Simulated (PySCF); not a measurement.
# C3H3F2NSi: core binding energies at several levels of theory, part 2 of 4

PySCF 2.14.0. Atoms count from 0.

### 5 X-ray photoelectron lines: PBE0, X2C

What the job is given:

```
{"job": {"kind": "xps", "xc": "PBE0"}, "charge": 0, "multiplicity": 1}
C      0.495833     1.391051    -0.474523
C      0.467290     0.116751    -0.041500
C      1.665874    -0.629819     0.173964
N      2.604430    -1.282128     0.373128
Si    -1.168240    -0.715304     0.304816
F     -2.293458     0.415377     0.064366
F     -1.418827    -1.886581    -0.769532
H     -0.435132     1.944115    -0.624710
H      1.437401     1.905775    -0.687546
H     -1.304578    -1.279984     1.660493
```

Level: delta-SCF UKS PBE0, pcX-2 on the ionised atom, pcseg-1 elsewhere, spin-free X2C.

The program printed:

```text
ground state, core basis on atom 0 (C), 148 functions
  cycle   1  E = -660.24392696  |g| = 7.07e-01
  cycle   2  E = -660.02173214  |g| = 1.29e+00
  cycle   3  E = -660.33301094  |g| = 2.20e-01
  cycle   4  E = -660.34274443  |g| = 7.02e-02
  cycle   5  E = -660.34372399  |g| = 1.59e-02
  cycle   6  E = -660.34378086  |g| = 4.27e-03
  cycle   7  E = -660.34378455  |g| = 1.54e-03
  cycle   8  E = -660.34378593  |g| = 3.69e-04
  E(ground) = -660.34275338 Eh
hole in C 1s of atom 0
  cycle   1  E = -649.05167232  |g| = 1.51e+00
  cycle   2  E = -648.16624464  |g| = 1.89e+00
  cycle   3  E = -649.44006308  |g| = 6.19e-01
  cycle   4  E = -649.50399711  |g| = 5.18e-01
  cycle   5  E = -649.62345283  |g| = 1.24e-01
  cycle   6  E = -649.63072323  |g| = 1.82e-02
  cycle   7  E = -649.63097633  |g| = 9.01e-03
  cycle   8  E = -649.63104960  |g| = 4.74e-03
  cycle   9  E = -649.63111184  |g| = 2.85e-03
  cycle  10  E = -649.63115441  |g| = 1.95e-03
  cycle  11  E = -649.63116345  |g| = 8.35e-04
  cycle  12  E = -649.63116493  |g| = 3.03e-04
  E(ion) = -649.63006509 Eh   <S^2> = 0.8027   hole on atom = 1.000   binding energy = 291.507 eV
ground state, core basis on atom 1 (C), 148 functions
  cycle   1  E = -660.34690180  |g| = 6.04e-02
  cycle   2  E = -660.34665051  |g| = 3.83e-02
  cycle   3  E = -660.34666821  |g| = 3.80e-02
  cycle   4  E = -660.34700373  |g| = 8.03e-03
  cycle   5  E = -660.34701809  |g| = 4.94e-04
  E(ground) = -660.34577966 Eh
hole in C 1s of atom 1
  cycle   1  E = -649.05273561  |g| = 1.52e+00
  cycle   2  E = -648.25295528  |g| = 1.92e+00
  cycle   3  E = -649.43356038  |g| = 6.59e-01
  cycle   4  E = -649.53451930  |g| = 4.43e-01
  cycle   5  E = -649.61664060  |g| = 1.00e-01
  cycle   6  E = -649.62106614  |g| = 2.78e-02
  cycle   7  E = -649.62147723  |g| = 6.31e-03
  cycle   8  E = -649.62152802  |g| = 3.38e-03
  cycle   9  E = -649.62156412  |g| = 2.48e-03
  cycle  10  E = -649.62158373  |g| = 1.41e-03
  cycle  11  E = -649.62159130  |g| = 4.75e-04
  E(ion) = -649.62030583 Eh   <S^2> = 0.7836   hole on atom = 1.000   binding energy = 291.855 eV
ground state, core basis on atom 2 (C), 148 functions
  cycle   1  E = -660.34898183  |g| = 6.37e-02
  cycle   2  E = -660.34889991  |g| = 3.33e-02
  cycle   3  E = -660.34895139  |g| = 3.00e-02
  cycle   4  E = -660.34910917  |g| = 1.21e-02
  cycle   5  E = -660.34914304  |g| = 1.14e-03
  cycle   6  E = -660.34914333  |g| = 2.25e-04
  E(ground) = -660.34776265 Eh
hole in C 1s of atom 2
  cycle   1  E = -649.06847020  |g| = 1.51e+00
  cycle   2  E = -648.28857007  |g| = 1.89e+00
  cycle   3  E = -649.39919301  |g| = 7.21e-01
  cycle   4  E = -649.55274127  |g| = 3.27e-01
  cycle   5  E = -649.59825827  |g| = 1.12e-01
  cycle   6  E = -649.60554725  |g| = 2.66e-02
  cycle   7  E = -649.60596221  |g| = 1.14e-02
  cycle   8  E = -649.60610750  |g| = 5.44e-03
  cycle   9  E = -649.60621383  |g| = 3.45e-03
  cycle  10  E = -649.60627251  |g| = 2.24e-03
  cycle  11  E = -649.60628158  |g| = 8.22e-04
  cycle  12  E = -649.60628238  |g| = 3.79e-04
  E(ion) = -649.60487527 Eh   <S^2> = 0.7995   hole on atom = 1.000   binding energy = 292.329 eV
ground state, core basis on atom 3 (N), 148 functions
  cycle   1  E = -660.35572560  |g| = 7.78e-02
  cycle   2  E = -660.35460351  |g| = 7.95e-02
  cycle   3  E = -660.35524959  |g| = 5.74e-02
  cycle   4  E = -660.35595258  |g| = 1.43e-03
  cycle   5  E = -660.35595619  |g| = 4.22e-04
  E(ground) = -660.35458945 Eh
hole in N 1s of atom 3
  cycle   1  E = -644.77244566  |g| = 1.85e+00
  cycle   2  E = -643.63652298  |g| = 2.25e+00
  cycle   3  E = -645.30010764  |g| = 6.01e-01
  cycle   4  E = -645.43000127  |g| = 2.91e-01
  cycle   5  E = -645.47451840  |g| = 6.39e-02
  cycle   6  E = -645.47597926  |g| = 2.70e-02
  cycle   7  E = -645.47630509  |g| = 8.35e-03
  cycle   8  E = -645.47636759  |g| = 4.68e-03
  cycle   9  E = -645.47639481  |g| = 2.95e-03
  cycle  10  E = -645.47641372  |g| = 1.10e-03
  cycle  11  E = -645.47641628  |g| = 3.10e-04
  E(ion) = -645.47501820 Eh   <S^2> = 0.7874   hole on atom = 1.000   binding energy = 404.894 eV
ground state, core basis on atom 4 (Si), 159 functions
  cycle   1  E = -660.42798978  |g| = 2.16e-01
  cycle   2  E = -660.42730034  |g| = 8.31e-02
  cycle   3  E = -660.42477756  |g| = 1.33e-01
  cycle   4  E = -660.42859780  |g| = 1.82e-02
  cycle   5  E = -660.42865662  |g| = 3.79e-03
  cycle   6  E = -660.42865862  |g| = 4.50e-04
  E(ground) = -660.42791503 Eh
hole in Si 1s of atom 4
  cycle   1  E = -591.47434076  |g| = 4.38e+00
  cycle   2  E = -591.74402941  |g| = 1.98e+00
  cycle   3  E = -592.16423776  |g| = 9.08e-01
  cycle   4  E = -592.44343916  |g| = 4.55e-01
  cycle   5  E = -592.50915001  |g| = 2.07e-01
  cycle   6  E = -592.52700334  |g| = 6.73e-02
  cycle   7  E = -592.52896362  |g| = 1.22e-02
  cycle   8  E = -592.52903122  |g| = 5.09e-03
  cycle   9  E = -592.52904462  |g| = 1.25e-03
  cycle  10  E = -592.52904456  |g| = 3.50e-04
  E(ion) = -592.52831936 Eh   <S^2> = 0.7516   hole on atom = 1.000   binding energy = 1847.642 eV
hole in Si 2p of atom 4
  cycle   1  E = -656.09417244  |g| = 1.23e+00
  cycle   2  E = -656.06003822  |g| = 1.03e+00
  cycle   3  E = -656.33770297  |g| = 4.08e-01
  cycle   4  E = -656.39721006  |g| = 1.46e-01
  cycle   5  E = -656.40362864  |g| = 8.03e-02
  cycle   6  E = -656.40621451  |g| = 2.40e-02
  cycle   7  E = -656.40648166  |g| = 4.64e-03
  cycle   8  E = -656.40649293  |g| = 1.46e-03
  cycle   9  E = -656.40649504  |g| = 5.29e-04
  cycle  10  E = -656.40649425  |g| = 2.03e-04
  E(ion) = -656.40575321 Eh   <S^2> = 0.7526   hole on atom = 1.003   binding energy = 109.449 eV
  2p3/2 = 109.300 eV   2p1/2 = 109.923 eV
ground state, core basis on atom 5 (F), 148 functions
  cycle   1  E = -660.39471484  |g| = 1.12e-01
  cycle   2  E = -660.39454364  |g| = 5.12e-02
  cycle   3  E = -660.39451768  |g| = 5.21e-02
  cycle   4  E = -660.39492056  |g| = 1.11e-02
  cycle   5  E = -660.39494648  |g| = 2.05e-03
  cycle   6  E = -660.39494749  |g| = 2.16e-04
  E(ground) = -660.39465453 Eh
hole in F 1s of atom 5
  cycle   1  E = -634.04664637  |g| = 2.60e+00
  cycle   2  E = -634.20295662  |g| = 1.97e+00
  cycle   3  E = -634.92481381  |g| = 2.70e-01
  cycle   4  E = -634.90719085  |g| = 3.02e-01
  cycle   5  E = -634.94636471  |g| = 5.29e-02
  cycle   6  E = -634.94749992  |g| = 1.71e-02
  cycle   7  E = -634.94760493  |g| = 4.24e-03
  cycle   8  E = -634.94761240  |g| = 1.19e-03
  cycle   9  E = -634.94761394  |g| = 6.91e-04
  cycle  10  E = -634.94761494  |g| = 1.19e-04
  E(ion) = -634.94800620 Eh   <S^2> = 0.7550   hole on atom = 1.000   binding energy = 692.439 eV
```

Wall time 59 s (1 thread of Arm Neoverse V1, shared host); peak memory 0.64 GiB.

The holes in one table. −ε is the ground-state orbital energy:

| hole | stands for | environment | ΔSCF (eV; 2p as the shell's mean) | −ε (eV) | ⟨S²⟩ |
| --- | --- | --- | --- | --- | --- |
| C1s on C0 | C0 | terminal =CH2 carbon | 291.51 | 280.3 | 0.803 |
| C1s on C1 | C1 | fully substituted alkene carbon | 291.86 | 280.4 | 0.784 |
| C1s on C2 | C2 | nitrile carbon | 292.33 | 280.0 | 0.799 |
| N1s on N3 | N3 | nitrile nitrogen | 404.89 | 392.2 | 0.787 |
| Si1s on Si4 | Si4 | silicon bonded to C, 2 F, H | 1847.64 | 1809.3 | 0.752 |
| Si2p on Si4 | Si4 | silicon bonded to C, 2 F, H | 109.51 | 102.0 | 0.753 |
| F1s on F5 | F5, F6 | fluorine bonded to Si | 692.44 | 675.2 | 0.755 |

Each hole run stands for the others of its class of like atoms.

With the spin-orbit splitting: Si4 2p3/2 109.30, 2p1/2 109.92 eV. The table gives each 2p level as the mean over the whole 2p shell (two parts 2p3/2, one part 2p1/2), which differs a little from the single hole in the log.

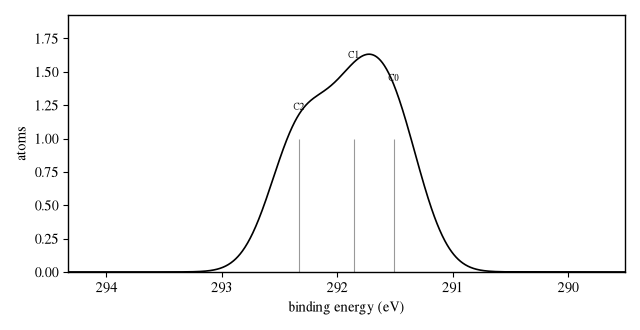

The C1s photoelectron lines, weighted by the number of atoms. Lines are broadened to a width of 0.60 eV (Gaussian).

### 6 Core-electron binding energies: PBE, X2C

The job, as its differences from that of step 5:

```diff
@@ -1,2 +1,2 @@
-{"job": {"kind": "xps", "xc": "PBE0"}, "charge": 0, "multiplicity": 1}
+{"job": {"kind": "xps", "xc": "PBE"}, "charge": 0, "multiplicity": 1}
 C      0.495833     1.391051    -0.474523
```

Level: delta-SCF UKS PBE, pcX-2 on the ionised atom, pcseg-1 elsewhere, spin-free X2C.

The program printed:

```text
ground state, core basis on atom 0 (C), 148 functions
  cycle   1  E = -660.21446198  |g| = 7.44e-01
  cycle   2  E = -659.75521180  |g| = 1.72e+00
  cycle   3  E = -660.28738304  |g| = 3.91e-01
  cycle   4  E = -660.32011119  |g| = 1.21e-01
  cycle   5  E = -660.32304503  |g| = 4.32e-02
  cycle   6  E = -660.32343399  |g| = 1.71e-02
  cycle   7  E = -660.32350173  |g| = 4.93e-03
  cycle   8  E = -660.32351036  |g| = 1.35e-03
  cycle   9  E = -660.32351072  |g| = 3.16e-04
  E(ground) = -660.32212467 Eh
hole in C 1s of atom 0
  cycle   1  E = -649.05087345  |g| = 1.52e+00
  cycle   2  E = -647.16816946  |g| = 2.38e+00
  cycle   3  E = -649.15733151  |g| = 9.68e-01
  cycle   4  E = -649.32492092  |g| = 7.96e-01
  cycle   5  E = -649.59787167  |g| = 2.55e-01
  cycle   6  E = -649.62859230  |g| = 5.01e-02
  cycle   7  E = -649.63003853  |g| = 1.74e-02
  cycle   8  E = -649.63013315  |g| = 7.51e-03
  cycle   9  E = -649.63015843  |g| = 1.37e-03
  cycle  10  E = -649.63016097  |g| = 1.07e-03
  cycle  11  E = -649.63016044  |g| = 4.49e-04
  E(ion) = -649.62869371 Eh   <S^2> = 0.7785   hole on atom = 1.000   binding energy = 290.983 eV
ground state, core basis on atom 1 (C), 148 functions
  cycle   1  E = -660.32606346  |g| = 7.48e-02
  cycle   2  E = -660.32503702  |g| = 6.72e-02
  cycle   3  E = -660.32479115  |g| = 7.43e-02
  cycle   4  E = -660.32617441  |g| = 1.53e-02
  cycle   5  E = -660.32622235  |g| = 3.58e-03
  cycle   6  E = -660.32622823  |g| = 3.88e-04
  E(ground) = -660.32456270 Eh
hole in C 1s of atom 1
  cycle   1  E = -649.04792040  |g| = 1.53e+00
  cycle   2  E = -647.02414474  |g| = 2.62e+00
  cycle   3  E = -649.08857812  |g| = 1.08e+00
  cycle   4  E = -649.34874120  |g| = 7.46e-01
  cycle   5  E = -649.57531159  |g| = 2.81e-01
  cycle   6  E = -649.61202152  |g| = 1.01e-01
  cycle   7  E = -649.61746706  |g| = 1.99e-02
  cycle   8  E = -649.61765947  |g| = 8.70e-03
  cycle   9  E = -649.61769277  |g| = 4.30e-03
  cycle  10  E = -649.61770006  |g| = 9.25e-04
  cycle  11  E = -649.61770168  |g| = 4.86e-04
  E(ion) = -649.61599466 Eh   <S^2> = 0.7714   hole on atom = 1.000   binding energy = 291.395 eV
ground state, core basis on atom 2 (C), 148 functions
  cycle   1  E = -660.32841795  |g| = 7.83e-02
  cycle   2  E = -660.32772412  |g| = 6.38e-02
  cycle   3  E = -660.32705859  |g| = 8.30e-02
  cycle   4  E = -660.32841108  |g| = 2.88e-02
  cycle   5  E = -660.32861668  |g| = 3.45e-03
  cycle   6  E = -660.32862172  |g| = 1.02e-03
  cycle   7  E = -660.32862100  |g| = 2.75e-04
  E(ground) = -660.32677455 Eh
hole in C 1s of atom 2
  cycle   1  E = -649.06518643  |g| = 1.52e+00
  cycle   2  E = -642.81679173  |g| = 3.45e+00
  cycle   3  E = -648.66016310  |g| = 1.37e+00
  cycle   4  E = -649.12746027  |g| = 1.05e+00
  cycle   5  E = -649.51840413  |g| = 4.62e-01
  cycle   6  E = -649.56421364  |g| = 2.72e-01
  cycle   7  E = -649.60518992  |g| = 6.52e-02
  cycle   8  E = -649.60655308  |g| = 2.68e-02
  cycle   9  E = -649.60693798  |g| = 1.12e-02
  cycle  10  E = -649.60699381  |g| = 4.63e-03
  cycle  11  E = -649.60700894  |g| = 1.27e-03
  cycle  12  E = -649.60701059  |g| = 5.86e-04
  cycle  13  E = -649.60701124  |g| = 6.05e-04
  cycle  14  E = -649.60701104  |g| = 2.04e-04
  E(ion) = -649.60514541 Eh   <S^2> = 0.7743   hole on atom = 1.000   binding energy = 291.750 eV
ground state, core basis on atom 3 (N), 148 functions
  cycle   1  E = -660.33520490  |g| = 9.75e-02
  cycle   2  E = -660.33070362  |g| = 1.49e-01
  cycle   3  E = -660.33334903  |g| = 1.00e-01
  cycle   4  E = -660.33555690  |g| = 6.92e-03
  cycle   5  E = -660.33556960  |g| = 2.50e-03
  cycle   6  E = -660.33557134  |g| = 7.11e-04
  cycle   7  E = -660.33557136  |g| = 1.91e-04
  E(ground) = -660.33375810 Eh
hole in N 1s of atom 3
  cycle   1  E = -644.76853681  |g| = 1.87e+00
  cycle   2  E = -641.78509809  |g| = 2.86e+00
  cycle   3  E = -645.07450164  |g| = 8.21e-01
  cycle   4  E = -645.26191246  |g| = 6.27e-01
  cycle   5  E = -645.42861267  |g| = 3.06e-01
  cycle   6  E = -645.46557235  |g| = 1.14e-01
  cycle   7  E = -645.47223230  |g| = 3.19e-02
  cycle   8  E = -645.47259132  |g| = 1.58e-02
  cycle   9  E = -645.47270766  |g| = 2.15e-03
  cycle  10  E = -645.47271102  |g| = 8.07e-04
  cycle  11  E = -645.47271121  |g| = 7.61e-04
  cycle  12  E = -645.47271165  |g| = 1.81e-04
  E(ion) = -645.47086956 Eh   <S^2> = 0.7742   hole on atom = 1.000   binding energy = 404.440 eV
ground state, core basis on atom 4 (Si), 159 functions
  cycle   1  E = -660.40664575  |g| = 2.75e-01
  cycle   2  E = -660.40407362  |g| = 1.31e-01
  cycle   3  E = -660.38893295  |g| = 2.87e-01
  cycle   4  E = -660.40712234  |g| = 4.52e-02
  cycle   5  E = -660.40747201  |g| = 1.69e-02
  cycle   6  E = -660.40753610  |g| = 3.59e-03
  cycle   7  E = -660.40753965  |g| = 1.08e-03
  cycle   8  E = -660.40754076  |g| = 2.67e-04
  E(ground) = -660.40663633 Eh
hole in Si 1s of atom 4
  cycle   1  E = -591.49257322  |g| = 4.42e+00
  cycle   2  E = -586.39800071  |g| = 3.54e+00
  cycle   3  E = -569.41667789  |g| = 5.06e+00
  cycle   4  E = -590.63677477  |g| = 1.98e+00
  cycle   5  E = -591.88130037  |g| = 1.25e+00
  cycle   6  E = -592.32196499  |g| = 7.47e-01
  cycle   7  E = -592.55069994  |g| = 1.28e-01
  cycle   8  E = -592.54966292  |g| = 1.25e-01
  cycle   9  E = -592.55705904  |g| = 4.60e-02
  cycle  10  E = -592.55832928  |g| = 8.14e-03
  cycle  11  E = -592.55835616  |g| = 3.77e-03
  cycle  12  E = -592.55836443  |g| = 8.29e-04
  cycle  13  E = -592.55836468  |g| = 1.85e-04
  E(ion) = -592.55749113 Eh   <S^2> = 0.7513   hole on atom = 1.000   binding energy = 1846.269 eV
hole in Si 2p of atom 4
  cycle   1  E = -656.08800740  |g| = 1.24e+00
  cycle   2  E = -654.30100462  |g| = 2.16e+00
  cycle   3  E = -655.96069167  |g| = 9.60e-01
  cycle   4  E = -656.21918279  |g| = 6.38e-01
  cycle   5  E = -656.37100578  |g| = 2.52e-01
  cycle   6  E = -656.39954970  |g| = 9.47e-02
  cycle   7  E = -656.40431517  |g| = 3.17e-02
  cycle   8  E = -656.40485348  |g| = 1.01e-02
  cycle   9  E = -656.40489364  |g| = 4.63e-03
  cycle  10  E = -656.40490109  |g| = 1.08e-03
  cycle  11  E = -656.40490189  |g| = 3.79e-04
  E(ion) = -656.40400796 Eh   <S^2> = 0.7516   hole on atom = 1.002   binding energy = 108.917 eV
  2p3/2 = 108.774 eV   2p1/2 = 109.405 eV
ground state, core basis on atom 5 (F), 148 functions
  cycle   1  E = -660.37318831  |g| = 1.41e-01
  cycle   2  E = -660.37229140  |g| = 8.74e-02
  cycle   3  E = -660.37142452  |g| = 1.10e-01
  cycle   4  E = -660.37317482  |g| = 4.20e-02
  cycle   5  E = -660.37356180  |g| = 5.60e-03
  cycle   6  E = -660.37357204  |g| = 5.79e-04
  cycle   7  E = -660.37356968  |g| = 2.88e-04
  E(ground) = -660.37314585 Eh
hole in F 1s of atom 5
  cycle   1  E = -634.03152445  |g| = 2.62e+00
  cycle   2  E = -633.52445088  |g| = 2.44e+00
  cycle   3  E = -634.65751978  |g| = 7.58e-01
  cycle   4  E = -634.37007523  |g| = 1.00e+00
  cycle   5  E = -634.90754673  |g| = 2.39e-01
  cycle   6  E = -634.93297444  |g| = 1.04e-01
  cycle   7  E = -634.93657092  |g| = 4.95e-02
  cycle   8  E = -634.93752590  |g| = 8.31e-03
  cycle   9  E = -634.93753617  |g| = 6.99e-03
  cycle  10  E = -634.93756274  |g| = 7.81e-04
  cycle  11  E = -634.93756393  |g| = 3.33e-04
  E(ion) = -634.93809167 Eh   <S^2> = 0.7540   hole on atom = 1.000   binding energy = 692.123 eV
```

It took 30 s on 1 thread of Arm Neoverse V1, shared host; peak memory 0.64 GiB.

Binding energies by hole, beside the orbital energy of the ground state; the difference holds orbital relaxation and, for a density functional, its self-interaction error:

| hole | stands for | environment | ΔSCF (eV; 2p as the shell's mean) | −ε (eV) | ⟨S²⟩ |
| --- | --- | --- | --- | --- | --- |
| C1s on C0 | C0 | terminal =CH2 carbon | 290.98 | 270.9 | 0.779 |
| C1s on C1 | C1 | fully substituted alkene carbon | 291.39 | 271.0 | 0.771 |
| C1s on C2 | C2 | nitrile carbon | 291.75 | 270.6 | 0.774 |
| N1s on N3 | N3 | nitrile nitrogen | 404.44 | 381.2 | 0.774 |
| Si1s on Si4 | Si4 | silicon bonded to C, 2 F, H | 1846.27 | 1786.0 | 0.751 |
| Si2p on Si4 | Si4 | silicon bonded to C, 2 F, H | 108.98 | 96.3 | 0.752 |
| F1s on F5 | F5, F6 | fluorine bonded to Si | 692.12 | 661.2 | 0.754 |

Each hole run stands for the others of its class of like atoms.

With the spin-orbit splitting: Si4 2p3/2 108.77, 2p1/2 109.41 eV. The table gives each 2p level as the mean over the whole 2p shell (two parts 2p3/2, one part 2p1/2), which differs a little from the single hole in the log.

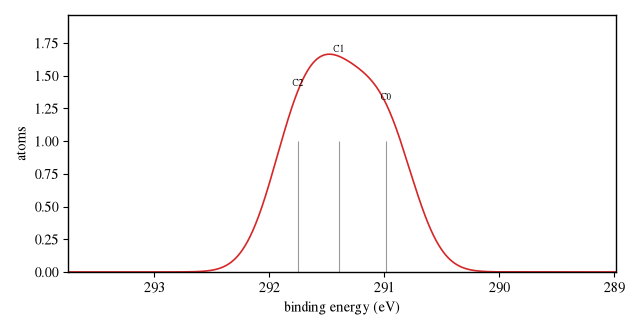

The C1s photoelectron lines, weighted by the number of atoms. Lines are broadened to a width of 0.60 eV (Gaussian).

(Continued in part 3 of 4.)
